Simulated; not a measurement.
# Strength of the B–H bond: BH(CH3)Cl → B(CH3)Cl + H

Species: BH(CH3)Cl, singlet; B(CH3)Cl, doublet; H atom, doublet. 

Shapes, held fixed at every level: PBE0-D4/def2-TZVP. Programs: an electronic-structure code. The zero-point and thermal change to 298 K, harmonic and unscaled (PBE0-D4/def2-TZVP), is -21.7 kJ/mol.

```tsv
level	kind	ΔH(298 K) (kJ/mol)	less CCSD(T)/CBS estimate	core time (sum over the molecules)
PBE-D4/def2-TZVPP	GGA	+413.7	-24.7	7.3 s
r2SCAN-D4/def2-TZVPP	meta-GGA	+413.0	-25.4	14 s
B3LYP-D4/def2-TZVPP	global hybrid	+430.7	-7.7	9.9 s
PBE0-D4/def2-TZVPP	global hybrid	+417.3	-21.1	8.2 s
B2PLYP/def2-TZVPP	double hybrid	+430.0	-8.4	12 s
MP2/def2-SVP	perturbation theory	+412.0	-26.4	–
MP2/def2-TZVPP	perturbation theory	+424.2	-14.2	–
CCSD(T)/CBS estimate	coupled cluster or CI	+438.4	0.0	2.2 min
```

The highest level, CCSD(T)/CBS estimate, gives ΔH(298 K) = +438.4 kJ/mol; the levels span +412.0 to +438.4. The column of differences is taken from that level and isn't an error. No measured value is set beside it here. Open shells run unrestricted unless RO is named. The CBS estimate extrapolates MP2 from def2-TZVPP and def2-QZVPP and adds CCSD(T) − MP2 in the triple-zeta set, cores frozen. Core time is wall time times threads, on shared x86 and Arm servers, and rough.

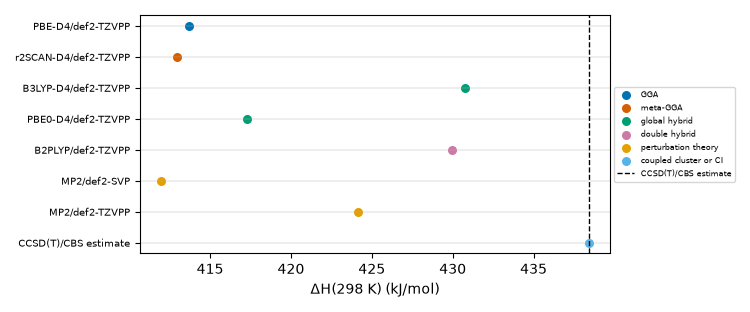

The values of the table, level by level.

Time and hardware: 23 of the runs behind this (inputs of 6 to 12 atoms) needed 1.1 s to 7 min of wall time each (median 2.8 s), on 2 to 4 threads of Arm Neoverse V1 or Intel Xeon Platinum 8488C (where recorded). Some hosts were shared, so the times are rough. The program was a development build.
